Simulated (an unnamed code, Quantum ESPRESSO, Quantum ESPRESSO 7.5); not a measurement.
# Ballistic transmission: Ge chain with one bond drawn out by 1.0 Å

Wanted: the transmission near the Fermi level and the conductance of this junction: Ge chain with one bond drawn out by 1.0 Å.

Program: Quantum ESPRESSO 7.5. Level of theory: plane-wave DFT, PBE, GBRV ultrasoft pseudopotentials (cross-check by the unnamed code with PAW datasets). Results are calculated unless marked as measured.

## 1. The structure

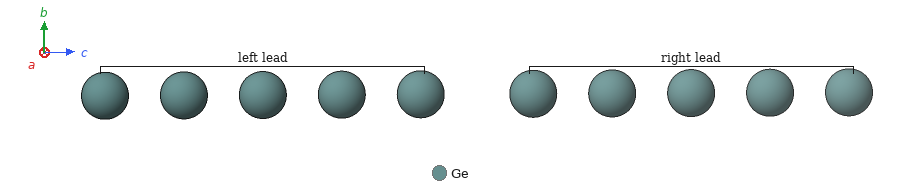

The starting structure, seen from the side, with the c axis across the page (germanium teal).

The cell holds 10 atoms: 10 Ge. Its edges and angles: a = 7.500 Å, b = 7.500 Å, c = 24.500 Å, α = 90.0°, β = 90.0°, γ = 90.0°. Regions: left lead, 5 atoms (5 Ge); right lead, 5 atoms (5 Ge). Vacuum lies along a and b. The structure is stacked along c, and the current runs across the ab planes.

## 2. Ground state

One periodic cell holds a stretch of lead, the junction and more lead; the atoms stay as built.

File scf.in:

```
&control
  prefix = 'scf'
  outdir = './out'
  pseudo_dir = './pseudo'
  calculation = 'scf'
  tprnfor = .true.
/
&system
  ibrav = 0
  nat = 10
  ntyp = 1
  ecutwfc = 34
  ecutrho = 170
  occupations = 'smearing'
  smearing = 'mv'
  degauss = 0.01
/
&electrons
  conv_thr = 1e-07
  mixing_beta = 0.25
  electron_maxstep = 120
  mixing_mode = 'local-TF'
/
ATOMIC_SPECIES
  Ge  72.6300  ge_pbe_v1.4.uspp.F.UPF
CELL_PARAMETERS angstrom
  7.50000000000000 0.00000000000000 0.00000000000000
  0.00000000000000 7.50000000000000 0.00000000000000
  0.00000000000000 0.00000000000000 24.50000000000000
ATOMIC_POSITIONS crystal
  Ge  0.500000000000 0.500000000000 0.000000000000
  Ge  0.500000000000 0.500000000000 0.095918367347
  Ge  0.500000000000 0.500000000000 0.191836734694
  Ge  0.500000000000 0.500000000000 0.287755102041
  Ge  0.500000000000 0.500000000000 0.383673469388
  Ge  0.500000000000 0.500000000000 0.520408163265
  Ge  0.500000000000 0.500000000000 0.616326530612
  Ge  0.500000000000 0.500000000000 0.712244897959
  Ge  0.500000000000 0.500000000000 0.808163265306
  Ge  0.500000000000 0.500000000000 0.904081632653
K_POINTS automatic
  1 1 3 0 0 0
```

Started as:

```sh
$ OMP_NUM_THREADS=1 mpirun -n 2 pw.x -nk 1 -in scf.in > scf.out
```

Output:

```text
Program PWSCF v.7.5 starts
[citation notice left out]

     Parallel version (MPI & OpenMP), running on       2 processor cores
     Number of MPI processes:                 2
     Threads/MPI process:                     1

     MPI processes distributed on     1 nodes
[...]
Current dimensions of program PWSCF are:
     Max number of different atomic species (ntypx) = 10
     Max number of k-points (npk) =  40000
     Max angular momentum in pseudopotentials (lmaxx) =  4
     Message from routine setup:
     using ibrav=0 with symmetry is DISCOURAGED, use correct ibrav instead

     R & G space division:  proc/nbgrp/npool/nimage =       2
     Subspace diagonalization in iterative solution of the eigenvalue problem:
     a serial algorithm will be used

     Parallelization info
     --------------------
     sticks:   dense  smooth     PW     G-vecs:    dense   smooth      PW
     Min        1354    1088    276               174022   124528   15966
     Max        1355    1089    277               174039   124539   15977
     Sum        2709    2177    553               348061   249067   31943

     Using Slab Decomposition

     bravais-lattice index     =            0
     lattice parameter (alat)  =      14.1729  a.u.
     unit-cell volume          =    9300.0485 (a.u.)^3
     number of atoms/cell      =           10
     number of atomic types    =            1
     number of electrons       =       140.00
     number of Kohn-Sham states=           84
     kinetic-energy cutoff     =      34.0000  Ry
     charge density cutoff     =     170.0000  Ry
     scf convergence threshold =      1.0E-07
     mixing beta               =       0.2500
     number of iterations used =            8  local-TF  mixing
     Exchange-correlation=  SLA  PW   PBX  PBC
                           (   1   4   3   4   0   0   0)

     celldm(1)=  14.172946  celldm(2)=   0.000000  celldm(3)=   0.000000
     celldm(4)=   0.000000  celldm(5)=   0.000000  celldm(6)=   0.000000

     crystal axes: (cart. coord. in units of alat)
               a(1) = (   1.000000   0.000000   0.000000 )
               a(2) = (   0.000000   1.000000   0.000000 )
               a(3) = (   0.000000   0.000000   3.266667 )

     reciprocal axes: (cart. coord. in units 2 pi/alat)
               b(1) = (  1.000000  0.000000  0.000000 )
               b(2) = (  0.000000  1.000000  0.000000 )
               b(3) = (  0.000000  0.000000  0.306122 )

     PseudoPot. # 1 for Ge read from file:
     ./pseudo/ge_pbe_v1.4.uspp.F.UPF
     Pseudo is Ultrasoft + core correction, Zval = 14.0
     Generated by new atomic code, or converted to UPF format
     Using radial grid of  873 points,  6 beta functions with:
                l(1) =   0
                l(2) =   0
                l(3) =   1
                l(4) =   1
                l(5) =   2
                l(6) =   2
     Q(r) pseudized with  8 coefficients,  rinner =    1.400   1.400   1.400
                                                       1.400   1.400

     atomic species   valence    mass     pseudopotential
     Ge               14.00    72.63000     Ge( 1.00)

      8 Sym. Ops. (no inversion) found

   Cartesian axes

     site n.     atom                  positions (alat units)
         1        Ge     tau(   1) = (   0.5000000   0.5000000   0.0000000  )
         2        Ge     tau(   2) = (   0.5000000   0.5000000   0.3133333  )
         3        Ge     tau(   3) = (   0.5000000   0.5000000   0.6266667  )
         4        Ge     tau(   4) = (   0.5000000   0.5000000   0.9400000  )
         5        Ge     tau(   5) = (   0.5000000   0.5000000   1.2533333  )
         6        Ge     tau(   6) = (   0.5000000   0.5000000   1.7000000  )
         7        Ge     tau(   7) = (   0.5000000   0.5000000   2.0133333  )
         8        Ge     tau(   8) = (   0.5000000   0.5000000   2.3266667  )
         9        Ge     tau(   9) = (   0.5000000   0.5000000   2.6400000  )
        10        Ge     tau(  10) = (   0.5000000   0.5000000   2.9533333  )

     number of k points=     2  Marzari-Vanderbilt smearing, width (Ry)=  0.0100
                       cart. coord. in units 2pi/alat
        k(    1) = (   0.0000000   0.0000000   0.0000000), wk =   0.6666667
        k(    2) = (   0.0000000   0.0000000   0.1020408), wk =   1.3333333

     Dense  grid:   348061 G-vectors     FFT dimensions: (  60,  60, 200)

     Smooth grid:   249067 G-vectors     FFT dimensions: (  54,  54, 180)

     Estimated max dynamical RAM per process >     770.04 MB

     Estimated total dynamical RAM >       1.50 GB

     Check: negative core charge=   -0.000002

     Initial potential from superposition of free atoms

     starting charge     139.9913, renormalised to     140.0000

     negative rho (up, down):  1.768E-06 0.000E+00
     Starting wfcs are   90 randomized atomic wfcs

     total cpu time spent up to now is        5.5 secs

     per-process dynamical memory:   202.7 Mb

     Self-consistent Calculation

     iteration #  1     ecut=    34.00 Ry     beta= 0.25
     Davidson diagonalization with overlap
     ethr =  1.00E-02,  avg # of iterations =  2.0

     Threshold (ethr) on eigenvalues was too large:
     Diagonalizing with lowered threshold

     Davidson diagonalization with overlap
     ethr =  2.81E-04,  avg # of iterations =  2.0

     total cpu time spent up to now is       31.0 secs

     total energy              =   -2135.35455797 Ry
     estimated scf accuracy    <       0.40786147 Ry

     iteration #  2     ecut=    34.00 Ry     beta= 0.25
[...]
total energy              =   -2135.29828395 Ry
     estimated scf accuracy    <       0.23910122 Ry

     iteration #  3     ecut=    34.00 Ry     beta= 0.25
[...]
negative rho (up, down):  8.306E-08 0.000E+00

[...]
total energy              =   -2135.31305802 Ry
     estimated scf accuracy    <       0.02929168 Ry

     iteration #  4     ecut=    34.00 Ry     beta= 0.25
[...]
negative rho (up, down):  1.941E-08 0.000E+00

[...]
total energy              =   -2135.31111303 Ry
     estimated scf accuracy    <       0.11246546 Ry

     iteration #  5     ecut=    34.00 Ry     beta= 0.25
[...]
total energy              =   -2135.31003814 Ry
     estimated scf accuracy    <       0.03275287 Ry

     iteration #  6     ecut=    34.00 Ry     beta= 0.25
[...]
total energy              =   -2135.30962746 Ry
     estimated scf accuracy    <       0.00792616 Ry

     iteration #  7     ecut=    34.00 Ry     beta= 0.25
[...]
negative rho (up, down):  7.288E-05 0.000E+00

[...]
total energy              =   -2135.31009387 Ry
     estimated scf accuracy    <       0.00046981 Ry

     iteration #  8     ecut=    34.00 Ry     beta= 0.25
[...]
negative rho (up, down):  5.253E-05 0.000E+00

[...]
total energy              =   -2135.31017277 Ry
     estimated scf accuracy    <       0.00005079 Ry

     iteration #  9     ecut=    34.00 Ry     beta= 0.25
[...]
negative rho (up, down):  8.219E-05 0.000E+00

[...]
total energy              =   -2135.31020011 Ry
     estimated scf accuracy    <       0.00008097 Ry

     iteration # 10     ecut=    34.00 Ry     beta= 0.25
[...]
negative rho (up, down):  1.328E-04 0.000E+00

[...]
total energy              =   -2135.31020619 Ry
     estimated scf accuracy    <       0.00000192 Ry

     iteration # 11     ecut=    34.00 Ry     beta= 0.25
[...]
negative rho (up, down):  1.488E-04 0.000E+00

[...]
total energy              =   -2135.31020641 Ry
     estimated scf accuracy    <       0.00000105 Ry

     iteration # 12     ecut=    34.00 Ry     beta= 0.25
[...]
negative rho (up, down):  1.351E-04 0.000E+00

[...]
total energy              =   -2135.31020643 Ry
     estimated scf accuracy    <       0.00000090 Ry

     iteration # 13     ecut=    34.00 Ry     beta= 0.25
[...]
negative rho (up, down):  1.307E-04 0.000E+00

[...]
total energy              =   -2135.31020658 Ry
     estimated scf accuracy    <       0.00000010 Ry

     iteration # 14     ecut=    34.00 Ry     beta= 0.25
[...]
negative rho (up, down):  1.296E-04 0.000E+00

[...]
End of self-consistent calculation

          k = 0.0000 0.0000 0.0000 ( 31077 PWs)   bands (ev):

   -27.4854 -27.4505 -27.4095 -27.3611 -27.3337 -27.3254 -27.3254 -27.3226
   -27.3224 -27.3222 -27.3222 -27.3213 -27.3213 -27.2701 -27.2701 -27.2677
   -27.2677 -27.2486 -27.2486 -27.2485 -27.2484 -27.2130 -27.2130 -27.1656
   -27.1077 -27.1077 -27.1045 -27.1045 -27.0893 -27.0890 -26.9834 -26.9834
   -26.9806 -26.9805 -26.9805 -26.9803 -26.9702 -26.9661 -26.9661 -26.8928
   -26.8149 -26.8149 -26.8148 -26.8148 -26.8100 -26.8100 -26.8099 -26.8098
   -26.7908 -26.7869 -12.5653 -12.3678 -12.0894 -11.5871 -11.2417 -10.4357
    -9.7907  -8.6155  -7.8436  -6.1768  -5.5779  -3.7527  -3.7527  -3.5468
    -3.5468  -3.4318  -3.3088  -3.3088  -2.7614  -2.7614  -2.6576  -2.5075
    -2.5075  -1.6252  -1.6252  -1.1153  -1.1153  -0.1296   0.0022   0.0022
     0.5001   0.5001   0.5591   0.7856

          k = 0.0000 0.0000 0.1020 ( 31130 PWs)   bands (ev):

   -27.4853 -27.4533 -27.4044 -27.3687 -27.3301 -27.3254 -27.3254 -27.3226
   -27.3223 -27.3223 -27.3221 -27.3214 -27.3214 -27.2701 -27.2701 -27.2678
   -27.2678 -27.2487 -27.2486 -27.2484 -27.2484 -27.2130 -27.2130 -27.1658
   -27.1078 -27.1078 -27.1047 -27.1045 -27.0892 -27.0889 -26.9836 -26.9836
   -26.9806 -26.9805 -26.9804 -26.9802 -26.9700 -26.9661 -26.9661 -26.8931
   -26.8150 -26.8150 -26.8149 -26.8149 -26.8101 -26.8100 -26.8098 -26.8098
   -26.7904 -26.7874 -12.5626 -12.3797 -12.0610 -11.6527 -11.1473 -10.5505
    -9.6444  -8.8153  -7.5867  -6.5698  -5.1173  -3.9521  -3.7454  -3.7454
    -3.5776  -3.5776  -3.2430  -3.2430  -2.8950  -2.8950  -2.3386  -2.3386
    -2.0691  -1.8068  -1.8068  -0.9054  -0.9054  -0.8167  -0.2420  -0.2420
     0.7280   0.7280   1.3049   1.3050

     the Fermi energy is    -2.7017 ev

!    total energy              =   -2135.31020645 Ry
     estimated scf accuracy    <       0.00000005 Ry
     smearing contrib. (-TS)   =       0.00216615 Ry
     internal energy E=F+TS    =   -2135.31237260 Ry

     The total energy is F=E-TS. E is the sum of the following terms:
     one-electron contribution =   -2770.43042108 Ry
     hartree contribution      =    1459.41908256 Ry
     xc contribution           =    -581.18576627 Ry
     ewald contribution        =    -243.11526782 Ry

     convergence has been achieved in  14 iterations

     negative rho (up, down):  1.296E-04 0.000E+00

     Forces acting on atoms (cartesian axes, Ry/au):

     atom    1 type  1   force =     0.00000000    0.00000000    0.02514078
     atom    2 type  1   force =     0.00000000    0.00000000    0.00254592
     atom    3 type  1   force =     0.00000000    0.00000000    0.01043509
     atom    4 type  1   force =     0.00000000    0.00000000    0.00953399
     atom    5 type  1   force =     0.00000000    0.00000000   -0.01188068
     atom    6 type  1   force =     0.00000000    0.00000000    0.01186899
     atom    7 type  1   force =     0.00000000    0.00000000   -0.00952828
     atom    8 type  1   force =     0.00000000    0.00000000   -0.01043381
     atom    9 type  1   force =     0.00000000    0.00000000   -0.00253888
     atom   10 type  1   force =     0.00000000    0.00000000   -0.02514313

     Total force =     0.044256     Total SCF correction =     0.000810

[...]
=------------------------------------------------------------------------------=
   JOB DONE.
=------------------------------------------------------------------------------=
```

Elapsed: 3.5 min, on 2 MPI ranks of Arm Neoverse N1, shared host; peak memory 1.5 GiB; 7 min of CPU time.

This step gave:

| Item | Value |
| --- | --- |
| free energy | -29052.3754 eV |
| Fermi energy | -2.702 eV |

The program's own clock; routines nest. Time by routine:

```csv
routine,wall time (s),calls
PWSCF,209.9,1
electrons,201.2,1
c_bands,126.8,15
cegterg,123.7,30
h_psi,86.45,108
fftw,77.46,13566
vloc_psi,67.4,108
sum_band,36.24,15
mix_rho,21.14,15
newd,14.96,15
calbec,14.47,146
ffts,13.36,1629
add_vuspsi,9.23,108
h_psi:calbec,9.22,108
```

The run needed 14 iterations to bring the estimated error under 1e-07 Ry; the largest force on any atom, held or free, is 0.65 eV/Å.

(Part 1 of 4 ends here.)

[Logs are printed without paths, hosts, clocks, repeated set-up lines and the standing remarks that a program may print on its own settings, such as how far it seeks lower states.]

[Hosts, paths, dates, database ids (printed as entryN), source tags and the programs' standing remarks are cut or masked in the printed files.]

[Maps of the electrostatic potential energy from the unnamed code leave out the sawtooth potential of an applied field or a dipole correction, so their vacuum need not be flat; planar profiles and work functions include it.]
